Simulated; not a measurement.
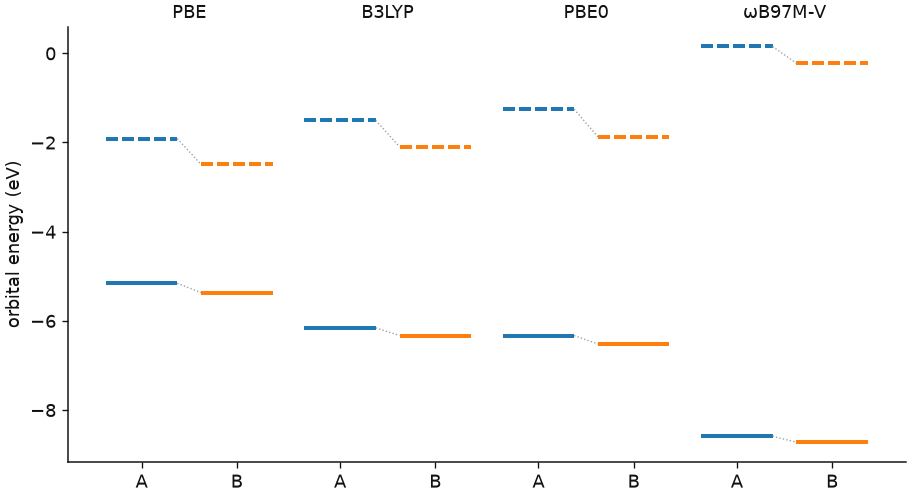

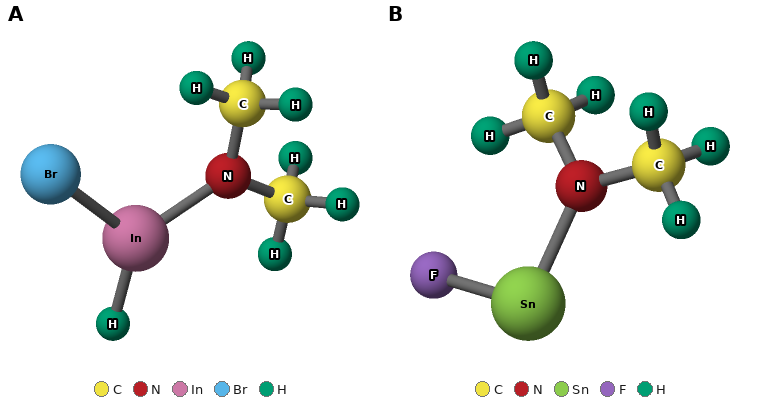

One change: A, C₂H₇BrInN (SMILES C[N](C)[InH][Br]), becomes B, C₂H₆FNSn (SMILES C[N](C)[Sn][F]). InHBr (bound through In) on N is replaced by SnF (bound through Sn). HOMO (solid) and LUMO (dashed) computed in def2-TZVPP at PBE0-D4/def2-TZVP geometries, both minima by their frequencies, gas phase. Empty levels above zero depend strongly on the basis.

> What does the change do to HOMO and LUMO?

PBE: the HOMO falls by 0.21 eV, the LUMO falls by 0.58 eV, and the separation goes from 3.24 to 2.87 eV. B3LYP: the HOMO falls by 0.17 eV, the LUMO falls by 0.59 eV, and the separation goes from 4.65 to 4.23 eV. PBE0: the HOMO falls by 0.19 eV, the LUMO falls by 0.62 eV, and the separation goes from 5.08 to 4.65 eV. ωB97M-V: the HOMO falls by 0.13 eV, the LUMO falls by 0.38 eV, and the separation goes from 8.74 to 8.50 eV.

> Do the functionals agree on the effect?

They agree on the direction for both levels; the HOMO shift lies between −0.21 and −0.13 eV and the LUMO shift between −0.62 and −0.38 eV, while the separations themselves differ by up to 5.6 eV between functionals.

Known limits of this run: core potentials past krypton; spin-orbit coupling is left out, and with In and Sn it can shift these values; one conformer of each flexible molecule.
